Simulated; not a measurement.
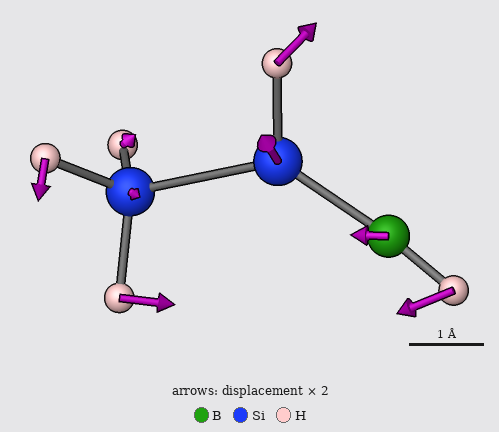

A relaxation of BSi₂H₅. The starting structure is drawn; purple arrows show the displacements, 2 times their true length. The two geometries are superimposed by the best rigid fit.

Style: ball-and-stick. Shown at a tilt.

Theory: RKS PBE0-D4/def2-TZVP. Set-up: force threshold 0.005 eV/Å; at most 200 steps.

Describe the change and its energy.

Answer. The energy falls by 0.118 eV in 17 accepted moves (21 points after the start). Largest force component: 0.53 eV/Å at the start, 0.004 eV/Å at the end. The line search rejected the trial steps at points 5, 8, 10, 12 of the run, counted from 0. The largest move after the best rigid fit is that of an H atom, 0.45 Å. By element the largest moves are H 0.45 Å, Si 0.37 Å, B 0.27 Å. Some distances before and after: B–H 1.154 → 1.183 Å, Si–Si 2.293 → 2.320 Å, B–Si 1.815 → 1.833 Å, H–Si 1.469 → 1.487 Å. Among the angles between lasting bonds that change: B–Si–Si 128.9° → 107.4°, Si–Si–H 110.3° → 121.2°, Si–B–H 173.6° → 167.3°. The run took 45 s on 2 threads of AMD EPYC 7R32, with other jobs on the host.
